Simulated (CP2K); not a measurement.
# C3H12AlN (SMILES C[N+](C)(C)[AlH3-]) at AM1

Aim: the vertical singlet–triplet gap of C3H12AlN at AM1, from 2 runs. 

The calculation is run with CP2K 2026.2.

6 further runs of the same task are left out: 3 that didn't finish, 3 set aside as unsound or not needed.

**1. The system as given**

The species is C3H12AlN (17 atoms), meant as a singlet with charge 0. As SMILES, `C[N+](C)(C)[AlH3-]`. The shape is that of a PBE0-D4/def2-TZVP optimisation.

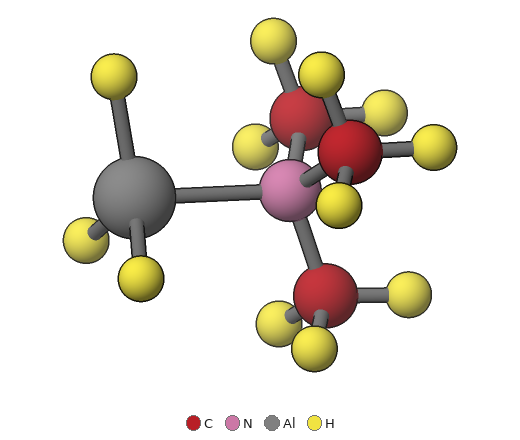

Viewed from a chosen angle; carbon red, nitrogen pink, aluminium grey, hydrogen yellow.

**2. A single-point energy at AM1**

Input file qs.inp:

```
&FORCE_EVAL
   METHOD QUICKSTEP
   &DFT
      # Quickstep
      &QS
         METHOD AM1
         EPS_DEFAULT 1.0E-10
         &SE
            &COULOMB
               CUTOFF [angstrom] 50
               RC_RANGE [angstrom] 0
            &END COULOMB
            &EXCHANGE
               CUTOFF [angstrom] 50
               RC_RANGE [angstrom] 0
            &END EXCHANGE
         &END SE
      &END QS
      # no periodic images
      &POISSON
         PERIODIC NONE
         POISSON_SOLVER ANALYTIC
      &END POISSON
      # SCF settings
      &SCF
         SCF_GUESS ATOMIC
         EPS_SCF 1.0E-06
         MAX_SCF 80
         ADDED_MOS 2
         &DIAGONALIZATION
            ALGORITHM STANDARD
         &END DIAGONALIZATION
         &MIXING
            METHOD DIRECT_P_MIXING
            ALPHA 0.4
         &END MIXING
      &END SCF
      &PRINT
         &MOMENTS
            PERIODIC F
            REFERENCE COM
            MAX_MOMENT 1
         &END MOMENTS
         &MO ON
            ENERGIES T
            OCCUPATION_NUMBERS T
            NDIGITS 6
            &EACH
               QS_SCF 0
            &END EACH
            ADD_LAST NUMERIC
         &END MO
         &HIRSHFELD OFF
         &END HIRSHFELD
      &END PRINT
   &END DFT
   &SUBSYS
      &CELL
         ABC 14.7 14.1 14.9
         PERIODIC NONE
      &END CELL
      &COORD
         UNIT bohr
         C     -0.7748444     0.6302048    -2.6878709
         N      0.1729855    -0.0772898    -0.1804122
         C      2.5972963     1.1745782     0.3114269
         C      0.4693513    -2.8287877    -0.0137572
         Al    -2.3926011     1.0690748     2.4951755
         H     -1.0285590     2.6729798    -2.7657843
         H      0.5545212     0.0421787    -4.1635391
         H     -2.5977309    -0.2754654    -3.0045701
         H      3.2526533     0.6672434     2.1972979
         H      2.3361172     3.2162383     0.2287513
         H      4.0120586     0.6017833    -1.0889358
         H      1.1275618    -3.3273164     1.8734745
         H      1.8316359    -3.5028908    -1.4210174
         H     -1.3550659    -3.7288454    -0.3373728
         H     -2.4016907     4.0556924     1.9578130
         H     -4.8226945    -0.5079584     1.5915840
         H     -0.9809946     0.1185803     5.0076797
      &END COORD
      &TOPOLOGY
         &CENTER_COORDINATES
         &END CENTER_COORDINATES
      &END TOPOLOGY
   &END SUBSYS
&END FORCE_EVAL
&GLOBAL
   PROJECT_NAME qs
   RUN_TYPE ENERGY
   PRINT_LEVEL MEDIUM
&END GLOBAL
```

Run with:

```sh
$ OMP_NUM_THREADS=1 cp2k.psmp -i qs.inp > qs.out 2>&1
```

What it wrote:

```text
CP2K| version string:                                       CP2K version 2026.2
[...]
 GLOBAL| Method name                                                        CP2K
[...]
 GLOBAL| Run type                                                         ENERGY
[...]
                             - Atoms:                                         17
[...]
                             - Spherical basis functions:                     32
[...]
 Number of electrons:                                                         32
[...]
     1 P_Mix/Diag. 0.40E+00    0.0     0.82673688       -20.2505846359 -2.03E+01
[...]
    16 DIIS/Diag.  0.39E-06    0.0     0.00000068       -29.6020517224 -8.58E-11
  *** SCF run converged in    16 steps ***
  Core-core repulsion energy [eV]:                           2649.97250139002654
  Core Hamiltonian energy [eV]:                             -1208.65359313224940
  Two-electron integral energy [eV]:                        -4493.66340123767532
  Electronic energy [eV]:                                   -3455.48529375108728
  Total energy [eV]:                                         -805.51279236106075
  Atomic reference energy [eV]:                               805.72396988358207
  Heat of formation [kcal/mol]:                                 4.86986974496378
[...]
 SE_DIPOLE| Moment [Debye]         -4.00930440       1.79143091       4.18118027
 SE_DIPOLE| Derivative [a.u.]       0.00000000       0.00000000       0.00000000
 ENERGY| Total FORCE_EVAL ( QS ) energy [hartree]            -29.602051722444131
[...]
```

It took 0.22 s on 1 thread of Arm Neoverse V2, shared host.

**3. The triplet, same level**

Input file gas.inp:

```
&GLOBAL
 PROJECT gas
 RUN_TYPE ENERGY
 PRINT_LEVEL MEDIUM
&END GLOBAL

&FORCE_EVAL
 METHOD Quickstep
 &DFT
  CHARGE 0
  MULTIPLICITY 3
  LSD T
  &QS
   METHOD AM1
   EPS_DEFAULT 1.0E-10
   &SE
    &COULOMB
     CUTOFF [angstrom] 50
     RC_RANGE [angstrom] 0
    &END COULOMB
    &EXCHANGE
     CUTOFF [angstrom] 50
     RC_RANGE [angstrom] 0
    &END EXCHANGE
   &END SE
  &END QS
  &POISSON
   PERIODIC NONE
   POISSON_SOLVER ANALYTIC
  &END POISSON
  &SCF
   SCF_GUESS ATOMIC
   EPS_SCF 1.0E-06
   MAX_SCF 40
   &OT ON
    MINIMIZER CG
    PRECONDITIONER FULL_SINGLE_INVERSE
   &END OT
   &OUTER_SCF
    EPS_SCF 1.0E-06
    MAX_SCF 10
   &END OUTER_SCF
  &END SCF
  &PRINT
   &MOMENTS
    PERIODIC F
    REFERENCE COM
    MAX_MOMENT 1
   &END MOMENTS
   &MO_CUBES
    NLUMO 3
    NHOMO -1
    WRITE_CUBE F
   &END MO_CUBES
   &HIRSHFELD OFF
   &END HIRSHFELD
  &END PRINT
 &END DFT
 &SUBSYS
  &CELL
   ABC [angstrom] 14.7 14.1 14.9
   PERIODIC NONE
  &END CELL
  &COORD
   UNIT bohr
   C     -0.7748444     0.6302048    -2.6878709
   N      0.1729855    -0.0772898    -0.1804122
   C      2.5972963     1.1745782     0.3114269
   C      0.4693513    -2.8287877    -0.0137572
   Al    -2.3926011     1.0690748     2.4951755
   H     -1.0285590     2.6729798    -2.7657843
   H      0.5545212     0.0421787    -4.1635391
   H     -2.5977309    -0.2754654    -3.0045701
   H      3.2526533     0.6672434     2.1972979
   H      2.3361172     3.2162383     0.2287513
   H      4.0120586     0.6017833    -1.0889358
   H      1.1275618    -3.3273164     1.8734745
   H      1.8316359    -3.5028908    -1.4210174
   H     -1.3550659    -3.7288454    -0.3373728
   H     -2.4016907     4.0556924     1.9578130
   H     -4.8226945    -0.5079584     1.5915840
   H     -0.9809946     0.1185803     5.0076797
  &END COORD
  &TOPOLOGY
   &CENTER_COORDINATES
   &END CENTER_COORDINATES
  &END TOPOLOGY
 &END SUBSYS
&END FORCE_EVAL
```

Run with:

```sh
$ OMP_NUM_THREADS=1 cp2k.psmp -i gas.inp > gas.out 2>&1
```

What it wrote:

```text
CP2K| version string:                                       CP2K version 2026.2
[...]
 GLOBAL| Method name                                                        CP2K
[...]
 GLOBAL| Run type                                                         ENERGY
[...]
                             - Atoms:                                         17
[...]
                             - Spherical basis functions:                     32
[...]
 Number of electrons:                                                         17
[...]
     1 OT CG       0.80E-01    0.0     0.12641042       -22.7611903656 -2.28E+01
[...]
     6 OT CG       0.47E+00    0.0     0.00000092       -29.4432995280 -3.07E-10
  *** SCF run converged in     6 steps ***
  Core-core repulsion energy [eV]:                           2649.97250139002654
  Core Hamiltonian energy [eV]:                             -1203.88698621967387
  Two-electron integral energy [eV]:                        -4494.55688126046971
  Electronic energy [eV]:                                   -3451.16542684990873
  Total energy [eV]:                                         -801.19292545988219
  Atomic reference energy [eV]:                               805.72396988358207
  Heat of formation [kcal/mol]:                               104.48837493978426
[...]
 SE_DIPOLE| Moment [Debye]         -3.20587237       1.42249105       3.46668052
 SE_DIPOLE| Derivative [a.u.]       0.00000000       0.00000000       0.00000000
 *** WARNING in qs_scf_post_se.F:140 :: Printing of MO cube files not ***
 *** implemented for Semi-Empirical method.                           ***
 ENERGY| Total FORCE_EVAL ( QS ) energy [hartree]            -29.443299527996743
[...]
```

Run time: 1.6 s. Hardware: 1 thread of Arm Neoverse V2, shared host.

**4. What came out**

Level: AM1.

| quantity | value |
| --- | --- |
| singlet: total energy | -29.60205 Eh |
| singlet: dipole moment | 6.06 D |
| singlet: HOMO energy | -9.94 eV |
| singlet: LUMO energy | 0.54 eV |
| singlet: HOMO–LUMO gap | 10.48 eV |
| singlet: heat of formation | 4.9 kcal/mol |
| triplet: total energy | -29.44330 Eh |
| triplet: dipole moment | 4.93 D |
| triplet: heat of formation | 104.5 kcal/mol |
| vertical energy of the triplet above the singlet | 4.320 eV |

**Reading.** At this shape the triplet lies 4.32 eV (100 kcal/mol) above the singlet.
